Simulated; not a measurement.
Geometry relaxation, with input and output: W

W (P6₃/mmc, 2 atoms in the cell), computed with DFT, LDA, all-electron LAPW, Dirac equation with spin-orbit coupling.

The run did not end well. It belongs to a series of runs on one base structure; here: hcp relaxed, LAPW.

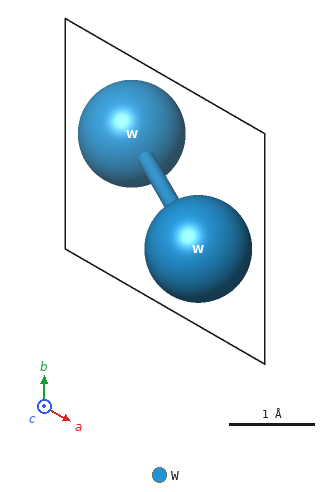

Fig. 1: The starting structure (ball-and-stick view of the cell of the calculation, along the c axis). Near neighbours in the crystal (not all of them lie inside the picture): W has 12 W at 2.74 to 2.89 Å.

## Input file
```yaml
crystal:
  lattice:
    - [2.7410321072, 0.0, 0.0]
    - [-1.3705160536, 2.3738034374, 0.0]
    - [0.0, 0.0, 4.8448783914]
  atoms:
    - { symbol: W, position: [0.3333333333, 0.6666666667, 0.25] }
    - { symbol: W, position: [0.6666666667, 0.3333333333, 0.75] }
kpoints:
  mp_grid: { grid: [17, 17, 9] }
scf:
  occupations: { method: fermi_dirac, width: 0.05 }
hamiltonian:
  xc: lda
  pseudopotentials: { kind: all_electron, lapw: { basis_error: 0.0005 } }
output:
  forces: true
  stress: true
  eigenvalues: true
  populations: true
relax:
  f_tol: 0.005
  max_steps: 25
  cell: {}
magnetization:
  noncollinear: true
  spin_orbit: true
```

Hardware: 2 threads of Arm Neoverse V2, 24 GiB of memory available, shared host.

Command:
```bash
dft run input.yaml --threads 2 --pin off --max-ram 5120MiB --backend cpu --events-out ev --progress --plain --runs-dir out
```

## Output
```
The last accepted step is kept in [file] (removed where the run ends without a failure and the disk answers)
W: projections on atomic orbitals take those of the free atom 1s2 2s2 2p6 3s2 3p6 3d10 4s2 4p6 4d10 4f14 5s2 5p6 5d4 6s2, of charge +0.00 (hamiltonian.pseudopotentials.projection_atoms)
LAPW: plane waves up to 9.378 Å⁻¹, error target 5.0e-4 eV per atom; Dirac's equation on spinors; W in spheres of 1.329 Å, 44 of its electrons in bands (how accurate: hamiltonian.pseudopotentials.lapw.basis_error, Limitations)
Engine: dft, aarch64-unknown-linux-gnu
Pseudopotentials: kind: all_electron
Pseudopotential: W, LAPW, valence charge 44, lapw/all_electron/dirac/gaussian/W, Dirac's equation, gaussian nucleus
Functional definition: SPW92
  exchange = slater_x
  correlation = pw_c
non-collinear run that drives no moment, with spin-orbit: no starting moment large enough to seed its density (crystal.atoms[].spin), no starting occupations that ask for one, no magnetisation constraint and no magnetic field, so the semilocal B_xc is pinned to zero
Crystal: 2 atoms, lattice volume = 31.524 Å³
Basis set: ecut = 335.0585463456312 eV, 405 PW (Γ), exchange–correlation at level 2
Bands: 106, of which v1, the nominal top of the filled ones, is band 88 counted from 1 (87 counted from 0)
Symmetry: 24 space group operations + 24 with time reversal
Magnetic group: BNS 194.264 (UNI 1494), of the structure as read, at distance tolerance 3.2e-5 Å
k-points: 165 of 2601
Non-local potential: W, projectors of the file, none
Initial density: superposition of atomic densities (chi_scale 0.1, normalization cell)
Initial wavefunctions: plane waves of lowest kinetic energy (no species holds an atomic orbital)
Functional: x = slater, c = lda
iter 1 solved again at ethr=3.07e-4 eV; its pass at ethr=1.00e-1 eV (dr2=2.70e-1 eV) is discarded
SCF iter   1: F=—  HF=-879166.878108 eV  |F-HF|=—  |Δ(HF+E_count)|=         —  Δρ=3.73e-2  dr2=2.71e-1  dr2_m=0.00e0 (ungated)  ethr=3.07e-4  |M|=0.00e0 ∫|m|=0.00e0 μB  β_m=0.30  ⟨swp⟩=2.8  Hψ=105404  notcnv=0
preconditioner: auto → Kerker (q_TF=auto, 3.237 Å⁻¹)  [metal: Δε(μ)=0.007 eV  Ē_g=30.579 eV  σ=0.050 eV  W_gap=0.03  n_scr=22 (ndim 8)  ℏωp=47.7 eV  f_vac=0.000  D(μ)=1.78/eV (n_scr^D=22)]
spin=Noncollinear: Kerker preconditioning applied to the charge; magnetization (m_x, m_y, m_z) channels mix plain (no charge-response kernel on spin).
SCF iter   2: F=—  HF=-879166.603304 eV  |F-HF|=—  |Δ(HF+E_count)|=   2.75e-1  Δρ=2.65e-2  dr2=1.49e-1  dr2_m=0.00e0 (ungated)  ethr=3.07e-4  |M|=0.00e0 ∫|m|=0.00e0 μB  β_m=0.44  ⟨swp⟩=2.0  Hψ=54250  notcnv=0
SCF iter   3: F=—  HF=-879166.498842 eV  |F-HF|=—  |Δ(HF+E_count)|=   1.04e-1  Δρ=1.30e-2  dr2=4.32e-2  dr2_m=0.00e0 (ungated)  ethr=1.70e-4  |M|=0.00e0 ∫|m|=0.00e0 μB  β_m=0.49  ⟨swp⟩=2.0  Hψ=52750  notcnv=0
SCF iter   4: F=—  HF=-879166.489228 eV  |F-HF|=—  |Δ(HF+E_count)|=         —  Δρ=6.82e-3  dr2=1.36e-2  dr2_m=0.00e0 (ungated)  ethr=4.91e-5  |M|=0.00e0 ∫|m|=0.00e0 μB  β_m=0.74  ⟨swp⟩=2.0  Hψ=51682  notcnv=0
the basis was enlarged: its passes take 3.6 MiB over the memory plan, 2 of 2 planned eigensolver slots
iter 5 solved again at ethr=7.22e-7 eV; its pass at ethr=1.54e-5 eV (dr2=6.36e-4 eV) is discarded
SCF iter   5: F=—  HF=-879166.488527 eV  |F-HF|=—  |Δ(HF+E_count)|=   7.01e-4  Δρ=1.45e-3  dr2=6.35e-4  dr2_m=0.00e0 (ungated)  ethr=7.22e-7  |M|=0.00e0 ∫|m|=0.00e0 μB  β_m=0.86  ⟨swp⟩=2.0  Hψ=87488  notcnv=0
SCF iter   6: F=—  HF=-879166.488558 eV  |F-HF|=—  |Δ(HF+E_count)|=   3.08e-5  Δρ=4.69e-4  dr2=6.48e-5  dr2_m=0.00e0 (ungated)  ethr=7.21e-7  |M|=0.00e0 ∫|m|=0.00e0 μB  β_m=0.93  ⟨swp⟩=2.0  Hψ=51682  notcnv=0
SCF iter   7: F=—  HF=-879166.488552 eV  |F-HF|=—  |Δ(HF+E_count)|=   6.54e-6  Δρ=1.22e-4  dr2=5.46e-6  dr2_m=0.00e0 (ungated)  ethr=7.37e-8  |M|=0.00e0 ∫|m|=0.00e0 μB  β_m=0.97  ⟨swp⟩=2.0  Hψ=51682  notcnv=0
SCF iter   8: F=—  HF=-879166.488550 eV  |F-HF|=—  |Δ(HF+E_count)|=   1.36e-6  Δρ=3.30e-5  dr2=3.11e-7  dr2_m=0.00e0 (ungated)  ethr=6.21e-9  |M|=0.00e0 ∫|m|=0.00e0 μB  β_m=0.98  ⟨swp⟩=2.0  Hψ=51682  notcnv=0
SCF iter   9: F=-879166.488550 eV  HF=-879166.488550 eV  |F-HF|=6.40e-9  |Δ(HF+E_count)|=   8.07e-8  Δρ=8.81e-6  dr2=1.87e-8  dr2_m=0.00e0 (ungated)  ethr=3.54e-10  |M|=0.00e0 ∫|m|=0.00e0 μB  ⟨swp⟩=2.0  Hψ=51690  notcnv=0
SCF 1 converged in 9 iterations: F = -879166.488550 eV  dr2 = 1.87e-8
relax step   1: F+E_penalty+E_count = -879166.48855022 eV  Δ(F+E_penalty+E_count) = +0.000e0 eV  max|allowed force component| = 1.735e-17 eV/Å  Δτ_max = 0.0000 Å  P = +0.073 GPa  Ω = 31.524 Å³  (9 SCF iters, accepted)
Crystal: 2 atoms, lattice volume = 31.553 Å³
Basis set: ecut = 334.85071130056144 eV, 405 PW (Γ), exchange–correlation at level 2
Initial density: handed on by an earlier stage of this run
Initial wavefunctions: those handed on with the density
iter 1 solved again at ethr=4.38e-10 eV; its pass at ethr=1.00e-1 eV (dr2=3.86e-7 eV) is discarded
SCF iter   1: F=—  HF=-879166.488539 eV  |F-HF|=—  |Δ(HF+E_count)|=         —  Δρ=5.37e-5  dr2=8.63e-7  dr2_m=0.00e0 (ungated)  ethr=4.38e-10  |M|=0.00e0 ∫|m|=0.00e0 μB  β_m=0.30  ⟨swp⟩=5.0  Hψ=94219  notcnv=0
preconditioner: auto → Kerker (q_TF=auto, 3.237 Å⁻¹)  [metal: Δε(μ)=0.015 eV  Ē_g=31.250 eV  σ=0.050 eV  W_gap=0.07  n_scr=22 (ndim 8)  ℏωp=47.7 eV  f_vac=0.000  D(μ)=1.99/eV (n_scr^D=22)]
spin=Noncollinear: Kerker preconditioning applied to the charge; magnetization (m_x, m_y, m_z) channels mix plain (no charge-response kernel on spin).
SCF iter   2: F=—  HF=-879166.488538 eV  |F-HF|=—  |Δ(HF+E_count)|=   3.89e-7  Δρ=4.01e-5  dr2=5.14e-7  dr2_m=0.00e0 (ungated)  ethr=4.38e-10  |M|=0.00e0 ∫|m|=0.00e0 μB  β_m=0.54  ⟨swp⟩=2.0  Hψ=51682  notcnv=0
SCF iter   3: F=-879166.488538 eV  HF=-879166.488538 eV  |F-HF|=3.67e-8  |Δ(HF+E_count)|=   2.91e-7  Δρ=1.39e-5  dr2=7.20e-8  dr2_m=0.00e0 (ungated)  ethr=4.38e-10  |M|=0.00e0 ∫|m|=0.00e0 μB  ⟨swp⟩=2.0  Hψ=51684  notcnv=0
SCF 2 converged in 3 iterations: F = -879166.488538 eV  dr2 = 7.20e-8
relax step   2: F+E_penalty+E_count = -879166.48853790 eV  Δ(F+E_penalty+E_count) = +1.232e-5 eV  max|allowed force component| = 2.313e-18 eV/Å  Δτ_max = 0.0000 Å  P = -0.204 GPa  Ω = 31.553 Å³  (3 SCF iters, rejected (line search))
Crystal: 2 atoms, lattice volume = 31.532 Å³
Basis set: ecut = 335.0042157741226 eV, 405 PW (Γ), exchange–correlation at level 2
iter 1 solved again at ethr=7.41e-11 eV; its pass at ethr=1.00e-1 eV (dr2=6.52e-8 eV) is discarded
SCF iter   1: F=—  HF=-879166.488552 eV  |F-HF|=—  |Δ(HF+E_count)|=         —  Δρ=2.62e-5  dr2=1.85e-7  dr2_m=0.00e0 (ungated)  ethr=7.41e-11  |M|=0.00e0 ∫|m|=0.00e0 μB  β_m=0.30  ⟨swp⟩=5.4  Hψ=97451  notcnv=0
preconditioner: auto → Kerker (q_TF=auto, 3.237 Å⁻¹)  [metal: Δε(μ)=0.017 eV  Ē_g=31.255 eV  σ=0.050 eV  W_gap=0.08  n_scr=22 (ndim 8)  ℏωp=47.7 eV  f_vac=0.000  D(μ)=1.99/eV (n_scr^D=22)]
spin=Noncollinear: Kerker preconditioning applied to the charge; magnetization (m_x, m_y, m_z) channels mix plain (no charge-response kernel on spin).
SCF iter   2: F=—  HF=-879166.488552 eV  |F-HF|=—  |Δ(HF+E_count)|=   1.71e-7  Δρ=1.85e-5  dr2=1.01e-7  dr2_m=0.00e0 (ungated)  ethr=7.41e-11  |M|=0.00e0 ∫|m|=0.00e0 μB  β_m=0.51  ⟨swp⟩=2.0  Hψ=51682  notcnv=0
SCF iter   3: F=-879166.488552 eV  HF=-879166.488552 eV  |F-HF|=7.10e-9  |Δ(HF+E_count)|=   1.09e-7  Δρ=6.01e-6  dr2=1.30e-8  dr2_m=0.00e0 (ungated)  ethr=7.41e-11  |M|=0.00e0 ∫|m|=0.00e0 μB  ⟨swp⟩=2.7  Hψ=51982  notcnv=0
SCF 3 converged in 3 iterations: F = -879166.488552 eV  dr2 = 1.30e-8
relax step   3: F+E_penalty+E_count = -879166.48855194 eV  Δ(F+E_penalty+E_count) = -1.723e-6 eV  max|allowed force component| = 3.354e-17 eV/Å  Δτ_max = 0.0000 Å  P = -0.000 GPa  Ω = 31.532 Å³  (3 SCF iters, accepted)
Basis set: ecut = 335.00459707335284 eV, 405 PW (Γ), exchange–correlation at level 2
iter 1 solved again at ethr=1.92e-11 eV; its pass at ethr=1.00e-1 eV (dr2=1.69e-8 eV) is discarded
SCF iter   1: F=—  HF=-879166.488552 eV  |F-HF|=—  |Δ(HF+E_count)|=         —  Δρ=7.42e-6  dr2=2.01e-8  dr2_m=0.00e0 (ungated)  ethr=2.75e-11 (applied; sched 1.92e-11)  |M|=0.00e0 ∫|m|=0.00e0 μB  β_m=0.30  ⟨swp⟩=3.0  Hψ=82970  notcnv=0
```

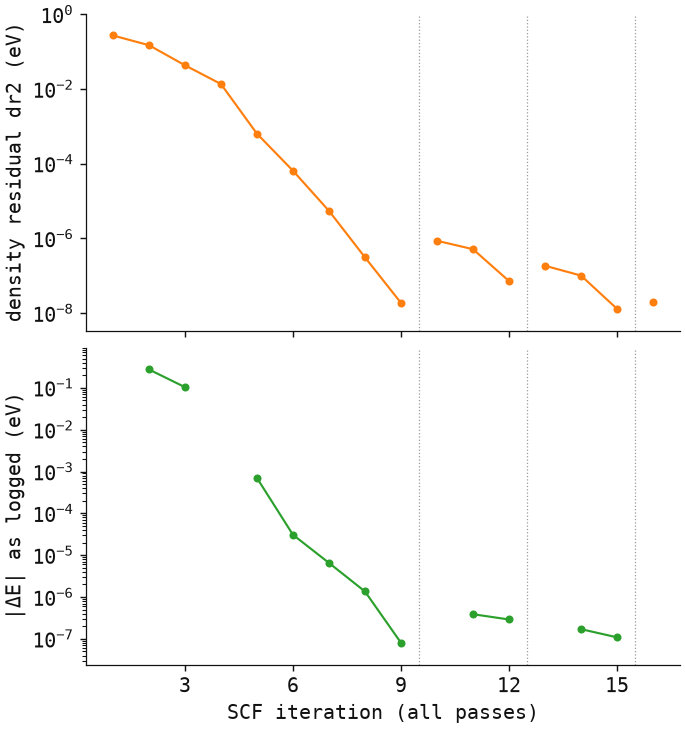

Fig. 2: Convergence of the self-consistent field: density residual dr2 and size of the energy change against the SCF iteration. Dotted lines part the SCF passes that the log prints in full.

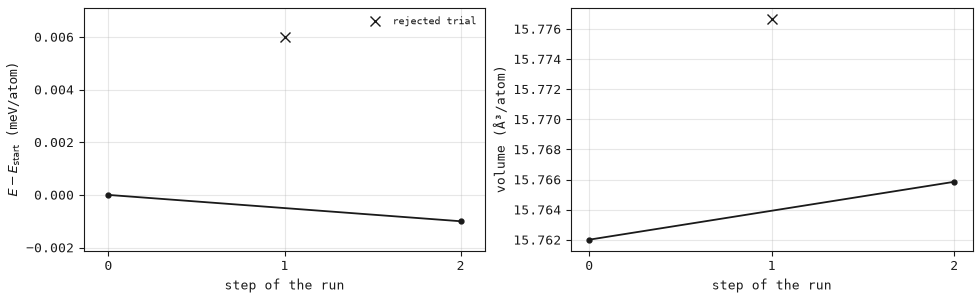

Fig. 3: Progress of the relaxation, step by step (the first geometry is step 0 here and step 1 in the log). The run was cut off at its time limit before the relaxation converged, so the last structure is only a point on the way. The energy falls by next to nothing (0.0 meV per atom) in 2 geometry steps. All forces vanish by symmetry, so only the cell relaxes. Pressure: 0.07 GPa at the start and 0.00 GPa at the end. The line search rejected the trial step at point 1 (counted from 0) and went back. The atoms keep their places (all moves are under 0.005 Å). The cell stays as it was. The space group stays P6_3/mmc (No. 194). (Atoms are counted from 1 in the order of the input.)

```
preconditioner: auto → Kerker (q_TF=auto, 3.237 Å⁻¹)  [metal: Δε(μ)=0.016 eV  Ē_g=31.255 eV  σ=0.050 eV  W_gap=0.08  n_scr=22 (ndim 8)  ℏωp=47.7 eV  f_vac=0.000  D(μ)=1.99/eV (n_scr^D=22)]
spin=Noncollinear: Kerker preconditioning applied to the charge; magnetization (m_x, m_y, m_z) channels mix plain (no charge-response kernel on spin).
```

## Trajectory as extended XYZ (Å, eV, eV/Å), 3 frames, from step=1 to step=3
```
2
Lattice="2.7410 0.0000 0.0000 -1.3705 2.3738 0.0000 0.0000 0.0000 4.8449" Properties=species:S:1:pos:R:3:forces:R:3 step=1 energy=-879166.48855 pressure_GPa=0.07
W     0.0000    1.5825    1.2112    0.0000   0.0000   0.0000
W     1.3705    0.7913    3.6337    0.0000   0.0000   0.0000
2
Lattice="2.7417 0.0000 0.0000 -1.3709 2.3744 0.0000 0.0000 0.0000 4.8470" Properties=species:S:1:pos:R:3:forces:R:3 step=2 energy=-879166.48854 pressure_GPa=-0.20 accepted=F
W     0.0000    1.5829    1.2118    0.0000   0.0000   0.0000
W     1.3709    0.7915    3.6353    0.0000   0.0000   0.0000
2
Lattice="2.7412 0.0000 0.0000 -1.3706 2.3740 0.0000 0.0000 0.0000 4.8454" Properties=species:S:1:pos:R:3:forces:R:3 step=3 energy=-879166.48855 pressure_GPa=-0.00
W     0.0000    1.5826    1.2114    0.0000   0.0000   0.0000
W     1.3706    0.7913    3.6341    0.0000   0.0000   0.0000
```

## What the run reported

```json
{"quantity": "outcome", "value": "stopped at the time limit"}
{"quantity": "space group (tolerance 0.01 Å)", "value": "P6₃/mmc (194)"}
{"quantity": "final cell", "value": "a = 2.741 Å, b = 2.741 Å, c = 4.845 Å, α = 90.00°, β = 90.00°, γ = 120.00°"}
{"quantity": "wall time", "value": "17 min (CPU time 33 min)"}
{"quantity": "peak memory", "value": "2.2 GiB"}
```

## Diagnosis

The run was cut off by its time limit, so the output is incomplete.
